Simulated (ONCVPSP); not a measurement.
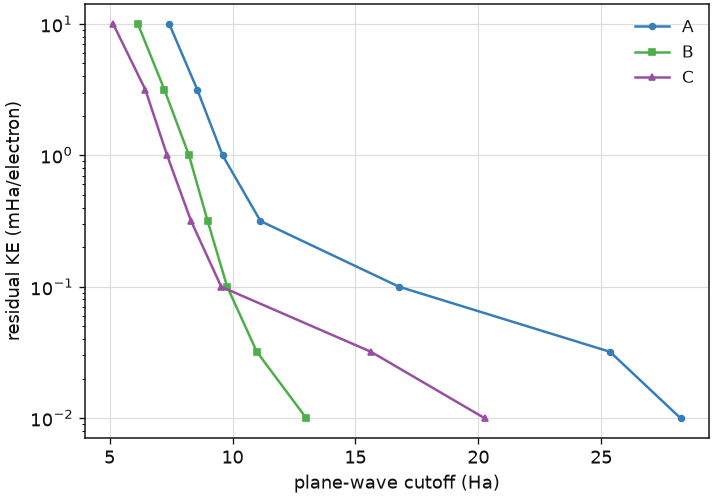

The residual kinetic energy of the 6s wave for 3 variants of one potential.

Base settings:

* Element: protactinium (Pa)
* Generator: ONCVPSP 4.0.1
* Type: optimised norm-conserving Vanderbilt (ONCV)
* Functional: PBEsol
* Relativity: scalar-relativistic
* Frozen core: [Xe] 4f14 5d10
* Valence charge: 13
* Reference configuration: 5f2 6s2 6p6 6d1 7s2
* Partial waves: 6s+7s: rc 2.45 bohr, ncon 4, nbas 7, qcut 4.7 1/bohr, 3 projectors, debl 2.2 Ha; 6p: rc 1.90 bohr, ncon 4, nbas 8, qcut 4.4 1/bohr, 1 projector; 6d: rc 3.60 bohr, ncon 3, nbas 8, qcut 5 1/bohr, 2 projectors, debl 3.5 Ha; 5f: rc 1.70 bohr, ncon 4, nbas 9, qcut 10.3 1/bohr, 2 projectors, debl 1 Ha
* Local potential: polynomial inside 1.40 bohr (lpopt 5, dvloc0 0 Ha)
* Core correction: Teter function, fcfact 4, rcfact 1.3

### Match the curves to these variants:
1. base
2. s: ncon 5, nbas 8
3. s: qcut 4.3; p: qcut 4; d: qcut 4.6; f: qcut 9.5

A = 2, B = 1, C = 3.

### What did the other tests of these runs give?

A: loose cutoff 39 Ha; bound ghosts flagged p; 3 of 4 tests not solved. B: loose cutoff 39 Ha; bound ghosts flagged p; 2 of 4 tests not solved. C: loose cutoff 41 Ha; bound ghosts flagged p; 2 of 4 tests not solved. The loose cutoff is the first of the cutoffs at which the residual kinetic energy of the hardest occupied pseudo-wave falls to 1 and 0.1 mHa per electron.

Run times: 3 timed runs behind this needed 8.9 s of wall time each, on one thread (processor not recorded).
